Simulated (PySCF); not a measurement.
## AsH$_{3}$: single-point calculation

System: AsH$_{3}$, multiplicity 3, SMILES [AsH3].
Method: CCSDT/STO-3G, UHF (PySCF 2.14.0).

The run did not end well. The geometry is that of the parent species in another charge or spin state. The geometry comes from this level: PBE0-D4/def2-TZVP.

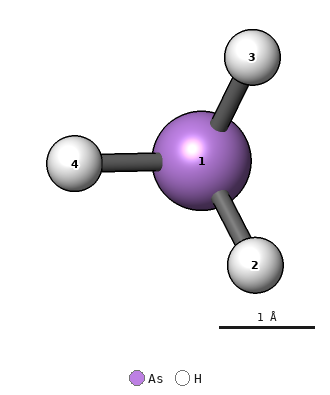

*The structure (ball-and-stick view, seen at a tilt; atoms are numbered from 1 in the order of the input).*

The input (run.py)
```python
from pyscf import gto, scf, cc

system = gto.M(
    atom=[
    ('As', (-0.215800, 0.487600, -0.346000)),
    ('H', (0.349900, 0.630300, 1.059400)),
    ('H', (-1.068000, -0.705500, 0.061100)),
    ('H', (0.933900, -0.412500, -0.774500)),
],
    spin=2,
    verbose=3,
    max_memory=1860,
    basis='sto-3g',
)

hf = scf.UHF(system)
hf.conv_tol = 1e-10
hf.kernel()
if not hf.converged:
    hf = hf.newton().run(hf.mo_coeff, hf.mo_occ)

mycc = cc.CCSDT(hf, frozen=9)
mycc.kernel()
e_tot = mycc.e_tot
print('Final energy', e_tot)
```

Machine: 1 thread of Arm Neoverse V2, 24 GiB of memory available, shared host.

Launched with:
```bash
OMP_NUM_THREADS=1 python run.py
```

Output
```
WARN: HOMO 0.0657595434229612 >= LUMO -0.496111338213413

converged SCF energy = -2210.68797401687  <S^2> = 2.0130298  2S+1 = 3.008674
_make_eris_incore_UCCSDT

WARN: A large `blksize_v_aaa` is being used, which may cause large memory consumption
      for storing contraction intermediates. If memory is sufficient, consider using
      `pyscf.cc.uccsdt_highm.UCCSDT` instead.

WARN: A large `blksize_v_aab` is being used, which may cause large memory consumption
      for storing contraction intermediates. If memory is sufficient, consider using
      `pyscf.cc.uccsdt_highm.UCCSDT` instead.

UCCSDT not converged
E(UCCSDT) = -2210.739180888404   E_corr = -0.05120687153400732
E_corr(same-spin) = -0.000956686104002922
E_corr(oppo-spin) = -0.0502501854300044
Final energy -2210.7391808884045
```

Outcome

- outcome: not converged
- total energy: −2210.739181 hartree
- SCF energy: −2210.687974 hartree
- correlation energy: −0.051207 hartree
- basis functions: 21
- T1 diagnostic: 0.021
- ⟨S²⟩: 2.013
- wall time: 2.2 s
- peak memory: 0.1 GiB

Diagnosis

The run did not converge. Its last values are not results.
